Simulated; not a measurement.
SnH$_{6}$SO: molecular dynamics (part 1 of 4)

SnH$_{6}$SO, computed with RKS PBE/def2-SVP.

It belongs to a series of runs on one base structure; here: dynamics from the highest image of the converged band. Figures and captions count atoms from 1; the log counts them from 0 in places.

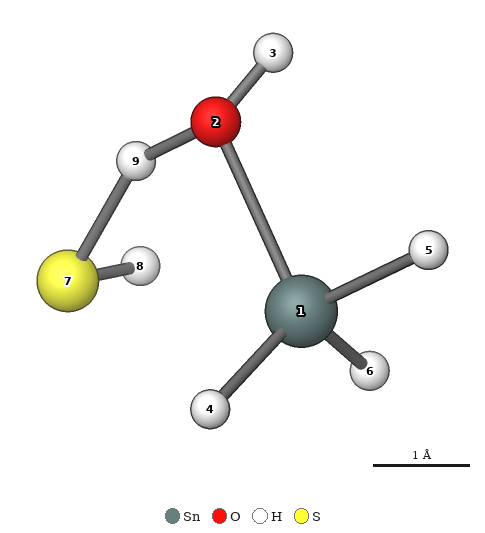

The structure as given in the input (ball-and-stick view, seen at a tilt; atoms are numbered from 1 in the order of the input). Sticks mark near contacts.

Input:
```yaml
crystal:
  periodic: [false, false, false]
  atoms:
    - { symbol: Sn, position_ang: [0.064546, -0.117834, -0.12314] }
    - { symbol: O, position_ang: [0.129003, -0.140082, 2.042489] }
    - { symbol: H, position_ang: [-0.742804, -0.124376, 2.489029] }
    - { symbol: H, position_ang: [1.585224, 0.387032, -0.739821] }
    - { symbol: H, position_ang: [-1.005675, 1.266766, -0.077084] }
    - { symbol: H, position_ang: [-0.820757, -1.372719, -0.914178] }
    - { symbol: S, position_ang: [1.528086, -2.369281, 1.162989] }
    - { symbol: H, position_ang: [0.440336, -3.183138, 1.05812] }
    - { symbol: H, position_ang: [0.72214, -1.236869, 2.014397] }
basis:
  gaussian: { orbitals: def2-SVP }
hamiltonian:
  xc: pbe
md:
  timestep: 0.5
  n_steps: 200
  ensemble: nve
  temperature: 100.0
  initial_velocities: maxwell_boltzmann
  seed: 2137
```

Hardware: 2 threads of Arm Neoverse V2, 24 GiB of memory available, shared host.

Run as:
```bash
dft run input.yaml --threads 2 --pin off --max-ram 3072MiB --backend cpu --events-out ev --progress --plain --runs-dir out
```

What the program printed:
```
Engine: dft, aarch64-unknown-linux-gnu
Functional definition: PBE
  parameter kappa = 0.804
  parameter beta = 0.06672455060314922
  exchange = pbe_x(kappa = kappa, mu = beta*pi^2/3)
  correlation = pbe_c(beta = beta)
987 factors; their error is unknown
mean field evaluation 1: about -18793.2543 eV, gradient 5.2e1 eV
mean field evaluation 2: about -18756.5019 eV, gradient 1.4e2 eV
mean field evaluation 4: about -18798.0360 eV, gradient 1.1e1 eV
mean field evaluation 8: about -18798.4305 eV, gradient 1.7e-1 eV
mean field evaluation 16: about -18798.4013 eV, gradient 3.3e-5 eV
mean field -18798.40129292 eV, -690.8285055006 hartree, gradient 3.3e-5 eV, S^2 0.000000; 0 other end points of the search recorded, 0 dependent functions left out
the calculation of the forces begins
reference -18798.40133177 eV, -690.8285069284 hartree; 26, 26 occupied and 62, 62 virtual orbitals, 987 factors
md step     0: t =     0.00 fs  T =   100.0 K  F+E_penalty+E_count = -18798.40129292 eV  E_kin = 0.090482 eV  conserved = -18798.31081092 eV  (25 SCF iters)
these checks for a lower state are left out or cut short: starts, cluster_reference, orbital_swaps, neighbouring_geometries, increment
987 factors; their error is unknown
mean field -18798.40044240 eV, -690.8284742448 hartree, gradient 1.5e-5 eV, S^2 0.000000; 0 other end points of the search recorded, 0 dependent functions left out
the calculation of the forces begins
reference -18798.40048126 eV, -690.8284756728 hartree; 26, 26 occupied and 62, 62 virtual orbitals, 987 factors
md step     1: t =     0.50 fs  T =    99.1 K  F+E_penalty+E_count = -18798.40044240 eV  E_kin = 0.089637 eV  conserved = -18798.31080533 eV  (28 SCF iters)
[... from here on the SCF iterations and repeated set-up lines of each step are left out, up to the last step ...]
md step     2: t =     1.00 fs  T =    96.4 K  F+E_penalty+E_count = -18798.39798794 eV  E_kin = 0.087199 eV  conserved = -18798.31078930 eV  (27 SCF iters)
md step     3: t =     1.50 fs  T =    92.2 K  F+E_penalty+E_count = -18798.39418479 eV  E_kin = 0.083420 eV  conserved = -18798.31076493 eV  (27 SCF iters)
md step     4: t =     2.00 fs  T =    87.0 K  F+E_penalty+E_count = -18798.38942057 eV  E_kin = 0.078685 eV  conserved = -18798.31073545 eV  (27 SCF iters)
md step     5: t =     2.50 fs  T =    81.2 K  F+E_penalty+E_count = -18798.38416503 eV  E_kin = 0.073461 eV  conserved = -18798.31070441 eV  (27 SCF iters)
md step     6: t =     3.00 fs  T =    75.4 K  F+E_penalty+E_count = -18798.37891201 eV  E_kin = 0.068236 eV  conserved = -18798.31067551 eV  (27 SCF iters)
md step     7: t =     3.50 fs  T =    70.1 K  F+E_penalty+E_count = -18798.37412037 eV  E_kin = 0.063468 eV  conserved = -18798.31065196 eV  (27 SCF iters)
md step     8: t =     4.00 fs  T =    65.8 K  F+E_penalty+E_count = -18798.37016195 eV  E_kin = 0.059525 eV  conserved = -18798.31063668 eV  (27 SCF iters)
md step     9: t =     4.50 fs  T =    62.6 K  F+E_penalty+E_count = -18798.36728034 eV  E_kin = 0.056649 eV  conserved = -18798.31063085 eV  (27 SCF iters)
md step    10: t =     5.00 fs  T =    60.7 K  F+E_penalty+E_count = -18798.36556924 eV  E_kin = 0.054935 eV  conserved = -18798.31063468 eV  (27 SCF iters)
md step    11: t =     5.50 fs  T =    60.0 K  F+E_penalty+E_count = -18798.36496969 eV  E_kin = 0.054323 eV  conserved = -18798.31064690 eV  (27 SCF iters)
md step    12: t =     6.00 fs  T =    60.4 K  F+E_penalty+E_count = -18798.36528885 eV  E_kin = 0.054624 eV  conserved = -18798.31066524 eV  (27 SCF iters)
md step    13: t =     6.50 fs  T =    61.4 K  F+E_penalty+E_count = -18798.36623615 eV  E_kin = 0.055550 eV  conserved = -18798.31068664 eV  (27 SCF iters)
md step    14: t =     7.00 fs  T =    62.7 K  F+E_penalty+E_count = -18798.36747136 eV  E_kin = 0.056764 eV  conserved = -18798.31070771 eV  (27 SCF iters)
md step    15: t =     7.50 fs  T =    64.0 K  F+E_penalty+E_count = -18798.36865647 eV  E_kin = 0.057931 eV  conserved = -18798.31072581 eV  (27 SCF iters)
md step    16: t =     8.00 fs  T =    64.9 K  F+E_penalty+E_count = -18798.36950107 eV  E_kin = 0.058762 eV  conserved = -18798.31073876 eV  (27 SCF iters)
md step    17: t =     8.50 fs  T =    65.3 K  F+E_penalty+E_count = -18798.36979596 eV  E_kin = 0.059050 eV  conserved = -18798.31074551 eV  (27 SCF iters)
md step    18: t =     9.00 fs  T =    64.9 K  F+E_penalty+E_count = -18798.36942983 eV  E_kin = 0.058684 eV  conserved = -18798.31074631 eV  (26 SCF iters)
md step    19: t =     9.50 fs  T =    63.7 K  F+E_penalty+E_count = -18798.36838847 eV  E_kin = 0.057646 eV  conserved = -18798.31074198 eV  (27 SCF iters)
md step    20: t =    10.00 fs  T =    61.9 K  F+E_penalty+E_count = -18798.36674176 eV  E_kin = 0.056008 eV  conserved = -18798.31073382 eV  (27 SCF iters)
md step    21: t =    10.50 fs  T =    59.6 K  F+E_penalty+E_count = -18798.36462380 eV  E_kin = 0.053901 eV  conserved = -18798.31072317 eV  (27 SCF iters)
md step    22: t =    11.00 fs  T =    56.9 K  F+E_penalty+E_count = -18798.36221243 eV  E_kin = 0.051501 eV  conserved = -18798.31071100 eV  (27 SCF iters)
md step    23: t =    11.50 fs  T =    54.2 K  F+E_penalty+E_count = -18798.35971294 eV  E_kin = 0.049015 eV  conserved = -18798.31069796 eV  (28 SCF iters)
md step    24: t =    12.00 fs  T =    51.6 K  F+E_penalty+E_count = -18798.35734682 eV  E_kin = 0.046662 eV  conserved = -18798.31068452 eV  (27 SCF iters)
md step    25: t =    12.50 fs  T =    49.4 K  F+E_penalty+E_count = -18798.35534349 eV  E_kin = 0.044672 eV  conserved = -18798.31067111 eV  (27 SCF iters)
md step    26: t =    13.00 fs  T =    47.8 K  F+E_penalty+E_count = -18798.35393149 eV  E_kin = 0.043273 eV  conserved = -18798.31065856 eV  (27 SCF iters)
md step    27: t =    13.50 fs  T =    47.2 K  F+E_penalty+E_count = -18798.35332470 eV  E_kin = 0.042677 eV  conserved = -18798.31064794 eV  (27 SCF iters)
md step    28: t =    14.00 fs  T =    47.6 K  F+E_penalty+E_count = -18798.35370292 eV  E_kin = 0.043062 eV  conserved = -18798.31064085 eV  (27 SCF iters)
md step    29: t =    14.50 fs  T =    49.2 K  F+E_penalty+E_count = -18798.35518655 eV  E_kin = 0.044548 eV  conserved = -18798.31063893 eV  (27 SCF iters)
md step    30: t =    15.00 fs  T =    52.1 K  F+E_penalty+E_count = -18798.35781054 eV  E_kin = 0.047167 eV  conserved = -18798.31064354 eV  (27 SCF iters)
md step    31: t =    15.50 fs  T =    56.2 K  F+E_penalty+E_count = -18798.36150315 eV  E_kin = 0.050848 eV  conserved = -18798.31065535 eV  (27 SCF iters)
md step    32: t =    16.00 fs  T =    61.2 K  F+E_penalty+E_count = -18798.36607662 eV  E_kin = 0.055403 eV  conserved = -18798.31067383 eV  (27 SCF iters)
md step    33: t =    16.50 fs  T =    66.9 K  F+E_penalty+E_count = -18798.37123562 eV  E_kin = 0.060538 eV  conserved = -18798.31069745 eV  (27 SCF iters)
md step    34: t =    17.00 fs  T =    72.8 K  F+E_penalty+E_count = -18798.37660469 eV  E_kin = 0.065881 eV  conserved = -18798.31072323 eV  (27 SCF iters)
md step    35: t =    17.50 fs  T =    78.5 K  F+E_penalty+E_count = -18798.38177467 eV  E_kin = 0.071027 eV  conserved = -18798.31074762 eV  (27 SCF iters)
md step    36: t =    18.00 fs  T =    83.5 K  F+E_penalty+E_count = -18798.38635957 eV  E_kin = 0.075593 eV  conserved = -18798.31076690 eV  (27 SCF iters)
md step    37: t =    18.50 fs  T =    87.6 K  F+E_penalty+E_count = -18798.39005534 eV  E_kin = 0.079277 eV  conserved = -18798.31077791 eV  (27 SCF iters)
md step    38: t =    19.00 fs  T =    90.5 K  F+E_penalty+E_count = -18798.39268927 eV  E_kin = 0.081910 eV  conserved = -18798.31077888 eV  (26 SCF iters)
md step    39: t =    19.50 fs  T =    92.3 K  F+E_penalty+E_count = -18798.39425013 eV  E_kin = 0.083481 eV  conserved = -18798.31076896 eV  (27 SCF iters)
md step    40: t =    20.00 fs  T =    93.0 K  F+E_penalty+E_count = -18798.39489606 eV  E_kin = 0.084146 eV  conserved = -18798.31074956 eV  (27 SCF iters)
md step    41: t =    20.50 fs  T =    93.1 K  F+E_penalty+E_count = -18798.39493502 eV  E_kin = 0.084212 eV  conserved = -18798.31072325 eV  (28 SCF iters)
md step    42: t =    21.00 fs  T =    92.9 K  F+E_penalty+E_count = -18798.39478341 eV  E_kin = 0.084090 eV  conserved = -18798.31069381 eV  (27 SCF iters)
md step    43: t =    21.50 fs  T =    93.1 K  F+E_penalty+E_count = -18798.39490680 eV  E_kin = 0.084241 eV  conserved = -18798.31066542 eV  (27 SCF iters)
md step    44: t =    22.00 fs  T =    94.1 K  F+E_penalty+E_count = -18798.39575221 eV  E_kin = 0.085110 eV  conserved = -18798.31064254 eV  (27 SCF iters)
md step    45: t =    22.50 fs  T =    96.2 K  F+E_penalty+E_count = -18798.39768016 eV  E_kin = 0.087051 eV  conserved = -18798.31062870 eV  (27 SCF iters)
md step    46: t =    23.00 fs  T =    99.8 K  F+E_penalty+E_count = -18798.40090891 eV  E_kin = 0.090283 eV  conserved = -18798.31062622 eV  (21 SCF iters)
md step    47: t =    23.50 fs  T =   104.8 K  F+E_penalty+E_count = -18798.40547829 eV  E_kin = 0.094843 eV  conserved = -18798.31063560 eV  (27 SCF iters)
md step    48: t =    24.00 fs  T =   111.2 K  F+E_penalty+E_count = -18798.41124057 eV  E_kin = 0.100585 eV  conserved = -18798.31065570 eV  (27 SCF iters)
md step    49: t =    24.50 fs  T =   118.5 K  F+E_penalty+E_count = -18798.41787876 eV  E_kin = 0.107195 eV  conserved = -18798.31068383 eV  (27 SCF iters)
md step    50: t =    25.00 fs  T =   126.2 K  F+E_penalty+E_count = -18798.42494963 eV  E_kin = 0.114233 eV  conserved = -18798.31071621 eV  (27 SCF iters)
md step    51: t =    25.50 fs  T =   133.9 K  F+E_penalty+E_count = -18798.43194397 eV  E_kin = 0.121195 eV  conserved = -18798.31074849 eV  (27 SCF iters)
md step    52: t =    26.00 fs  T =   141.0 K  F+E_penalty+E_count = -18798.43835493 eV  E_kin = 0.127578 eV  conserved = -18798.31077660 eV  (27 SCF iters)
md step    53: t =    26.50 fs  T =   146.9 K  F+E_penalty+E_count = -18798.44374409 eV  E_kin = 0.132947 eV  conserved = -18798.31079682 eV  (27 SCF iters)
md step    54: t =    27.00 fs  T =   151.4 K  F+E_penalty+E_count = -18798.44779903 eV  E_kin = 0.136992 eV  conserved = -18798.31080680 eV  (28 SCF iters)
md step    55: t =    27.50 fs  T =   154.3 K  F+E_penalty+E_count = -18798.45037402 eV  E_kin = 0.139569 eV  conserved = -18798.31080481 eV  (28 SCF iters)
md step    56: t =    28.00 fs  T =   155.5 K  F+E_penalty+E_count = -18798.45151415 eV  E_kin = 0.140723 eV  conserved = -18798.31079086 eV  (27 SCF iters)
md step    57: t =    28.50 fs  T =   155.5 K  F+E_penalty+E_count = -18798.45145656 eV  E_kin = 0.140690 eV  conserved = -18798.31076606 eV  (28 SCF iters)
md step    58: t =    29.00 fs  T =   154.6 K  F+E_penalty+E_count = -18798.45060962 eV  E_kin = 0.139876 eV  conserved = -18798.31073317 eV  (26 SCF iters)
md step    59: t =    29.50 fs  T =   153.4 K  F+E_penalty+E_count = -18798.44950642 eV  E_kin = 0.138810 eV  conserved = -18798.31069676 eV  (28 SCF iters)
md step    60: t =    30.00 fs  T =   152.6 K  F+E_penalty+E_count = -18798.44873286 eV  E_kin = 0.138071 eV  conserved = -18798.31066229 eV  (27 SCF iters)
md step    61: t =    30.50 fs  T =   152.7 K  F+E_penalty+E_count = -18798.44883878 eV  E_kin = 0.138203 eV  conserved = -18798.31063575 eV  (28 SCF iters)
md step    62: t =    31.00 fs  T =   154.3 K  F+E_penalty+E_count = -18798.45024518 eV  E_kin = 0.139623 eV  conserved = -18798.31062189 eV  (27 SCF iters)
md step    63: t =    31.50 fs  T =   157.5 K  F+E_penalty+E_count = -18798.45317111 eV  E_kin = 0.142548 eV  conserved = -18798.31062289 eV  (27 SCF iters)
md step    64: t =    32.00 fs  T =   162.4 K  F+E_penalty+E_count = -18798.45760060 eV  E_kin = 0.146963 eV  conserved = -18798.31063747 eV  (28 SCF iters)
md step    65: t =    32.50 fs  T =   168.7 K  F+E_penalty+E_count = -18798.46330205 eV  E_kin = 0.152640 eV  conserved = -18798.31066174 eV  (27 SCF iters)
md step    66: t =    33.00 fs  T =   175.9 K  F+E_penalty+E_count = -18798.46989243 eV  E_kin = 0.159203 eV  conserved = -18798.31068949 eV  (27 SCF iters)
md step    67: t =    33.50 fs  T =   183.7 K  F+E_penalty+E_count = -18798.47692990 eV  E_kin = 0.166215 eV  conserved = -18798.31071511 eV  (27 SCF iters)
md step    68: t =    34.00 fs  T =   191.5 K  F+E_penalty+E_count = -18798.48400388 eV  E_kin = 0.173270 eV  conserved = -18798.31073433 eV  (28 SCF iters)
md step    69: t =    34.50 fs  T =   199.0 K  F+E_penalty+E_count = -18798.49080275 eV  E_kin = 0.180058 eV  conserved = -18798.31074518 eV  (28 SCF iters)
md step    70: t =    35.00 fs  T =   206.0 K  F+E_penalty+E_count = -18798.49714705 eV  E_kin = 0.186399 eV  conserved = -18798.31074789 eV  (27 SCF iters)
md step    71: t =    35.50 fs  T =   212.5 K  F+E_penalty+E_count = -18798.50298837 eV  E_kin = 0.192244 eV  conserved = -18798.31074392 eV  (27 SCF iters)
md step    72: t =    36.00 fs  T =   218.4 K  F+E_penalty+E_count = -18798.50838447 eV  E_kin = 0.197648 eV  conserved = -18798.31073605 eV  (27 SCF iters)
md step    73: t =    36.50 fs  T =   224.1 K  F+E_penalty+E_count = -18798.51345866 eV  E_kin = 0.202732 eV  conserved = -18798.31072686 eV  (27 SCF iters)
md step    74: t =    37.00 fs  T =   229.5 K  F+E_penalty+E_count = -18798.51835631 eV  E_kin = 0.207637 eV  conserved = -18798.31071894 eV  (27 SCF iters)
md step    75: t =    37.50 fs  T =   234.8 K  F+E_penalty+E_count = -18798.52320317 eV  E_kin = 0.212488 eV  conserved = -18798.31071472 eV  (28 SCF iters)
md step    76: t =    38.00 fs  T =   240.2 K  F+E_penalty+E_count = -18798.52807008 eV  E_kin = 0.217354 eV  conserved = -18798.31071563 eV  (28 SCF iters)
md step    77: t =    38.50 fs  T =   245.6 K  F+E_penalty+E_count = -18798.53295106 eV  E_kin = 0.222229 eV  conserved = -18798.31072204 eV  (27 SCF iters)
md step    78: t =    39.00 fs  T =   250.9 K  F+E_penalty+E_count = -18798.53775998 eV  E_kin = 0.227027 eV  conserved = -18798.31073255 eV  (27 SCF iters)
md step    79: t =    39.50 fs  T =   256.0 K  F+E_penalty+E_count = -18798.54235456 eV  E_kin = 0.231611 eV  conserved = -18798.31074375 eV  (27 SCF iters)
md step    80: t =    40.00 fs  T =   260.7 K  F+E_penalty+E_count = -18798.54659229 eV  E_kin = 0.235842 eV  conserved = -18798.31075027 eV  (28 SCF iters)
md step    81: t =    40.50 fs  T =   264.9 K  F+E_penalty+E_count = -18798.55041287 eV  E_kin = 0.239667 eV  conserved = -18798.31074635 eV  (26 SCF iters)
md step    82: t =    41.00 fs  T =   268.8 K  F+E_penalty+E_count = -18798.55392299 eV  E_kin = 0.243194 eV  conserved = -18798.31072861 eV  (26 SCF iters)
md step    83: t =    41.50 fs  T =   272.7 K  F+E_penalty+E_count = -18798.55744118 eV  E_kin = 0.246742 eV  conserved = -18798.31069919 eV  (27 SCF iters)
md step    84: t =    42.00 fs  T =   277.2 K  F+E_penalty+E_count = -18798.56145612 eV  E_kin = 0.250789 eV  conserved = -18798.31066733 eV  (27 SCF iters)
md step    85: t =    42.50 fs  T =   282.7 K  F+E_penalty+E_count = -18798.56647903 eV  E_kin = 0.255832 eV  conserved = -18798.31064723 eV  (27 SCF iters)
md step    86: t =    43.00 fs  T =   289.8 K  F+E_penalty+E_count = -18798.57282674 eV  E_kin = 0.262175 eV  conserved = -18798.31065126 eV  (26 SCF iters)
md step    87: t =    43.50 fs  T =   298.1 K  F+E_penalty+E_count = -18798.58043279 eV  E_kin = 0.269749 eV  conserved = -18798.31068344 eV  (27 SCF iters)
md step    88: t =    44.00 fs  T =   307.3 K  F+E_penalty+E_count = -18798.58879142 eV  E_kin = 0.278056 eV  conserved = -18798.31073565 eV  (27 SCF iters)
md step    89: t =    44.50 fs  T =   316.4 K  F+E_penalty+E_count = -18798.59708495 eV  E_kin = 0.286294 eV  conserved = -18798.31079057 eV  (27 SCF iters)
md step    90: t =    45.00 fs  T =   324.5 K  F+E_penalty+E_count = -18798.60444849 eV  E_kin = 0.293618 eV  conserved = -18798.31083006 eV  (28 SCF iters)
md step    91: t =    45.50 fs  T =   330.9 K  F+E_penalty+E_count = -18798.61025372 eV  E_kin = 0.299412 eV  conserved = -18798.31084203 eV  (28 SCF iters)
md step    92: t =    46.00 fs  T =   335.4 K  F+E_penalty+E_count = -18798.61429885 eV  E_kin = 0.303475 eV  conserved = -18798.31082433 eV  (27 SCF iters)
md step    93: t =    46.50 fs  T =   338.3 K  F+E_penalty+E_count = -18798.61684678 eV  E_kin = 0.306063 eV  conserved = -18798.31078376 eV  (28 SCF iters)
md step    94: t =    47.00 fs  T =   340.2 K  F+E_penalty+E_count = -18798.61852416 eV  E_kin = 0.307792 eV  conserved = -18798.31073211 eV  (28 SCF iters)
md step    95: t =    47.50 fs  T =   342.0 K  F+E_penalty+E_count = -18798.62013722 eV  E_kin = 0.309455 eV  conserved = -18798.31068241 eV  (28 SCF iters)
md step    96: t =    48.00 fs  T =   344.6 K  F+E_penalty+E_count = -18798.62246688 eV  E_kin = 0.311821 eV  conserved = -18798.31064569 eV  (27 SCF iters)
md step    97: t =    48.50 fs  T =   348.6 K  F+E_penalty+E_count = -18798.62609282 eV  E_kin = 0.315464 eV  conserved = -18798.31062911 eV  (28 SCF iters)
md step    98: t =    49.00 fs  T =   354.4 K  F+E_penalty+E_count = -18798.63127659 eV  E_kin = 0.320641 eV  conserved = -18798.31063527 eV  (28 SCF iters)
md step    99: t =    49.50 fs  T =   361.7 K  F+E_penalty+E_count = -18798.63791847 eV  E_kin = 0.327256 eV  conserved = -18798.31066209 eV  (28 SCF iters)
md step   100: t =    50.00 fs  T =   370.1 K  F+E_penalty+E_count = -18798.64559294 eV  E_kin = 0.334890 eV  conserved = -18798.31070276 eV  (28 SCF iters)
md step   101: t =    50.50 fs  T =   379.0 K  F+E_penalty+E_count = -18798.65366013 eV  E_kin = 0.342914 eV  conserved = -18798.31074632 eV  (27 SCF iters)
md step   102: t =    51.00 fs  T =   387.5 K  F+E_penalty+E_count = -18798.66143958 eV  E_kin = 0.350660 eV  conserved = -18798.31077985 eV  (28 SCF iters)
md step   103: t =    51.50 fs  T =   395.2 K  F+E_penalty+E_count = -18798.66841208 eV  E_kin = 0.357620 eV  conserved = -18798.31079215 eV  (28 SCF iters)
md step   104: t =    52.00 fs  T =   401.9 K  F+E_penalty+E_count = -18798.67439310 eV  E_kin = 0.363615 eV  conserved = -18798.31077813 eV  (27 SCF iters)
md step   105: t =    52.50 fs  T =   407.7 K  F+E_penalty+E_count = -18798.67960716 eV  E_kin = 0.368865 eV  conserved = -18798.31074238 eV  (27 SCF iters)
md step   106: t =    53.00 fs  T =   413.2 K  F+E_penalty+E_count = -18798.68460875 eV  E_kin = 0.373909 eV  conserved = -18798.31069987 eV  (27 SCF iters)
```
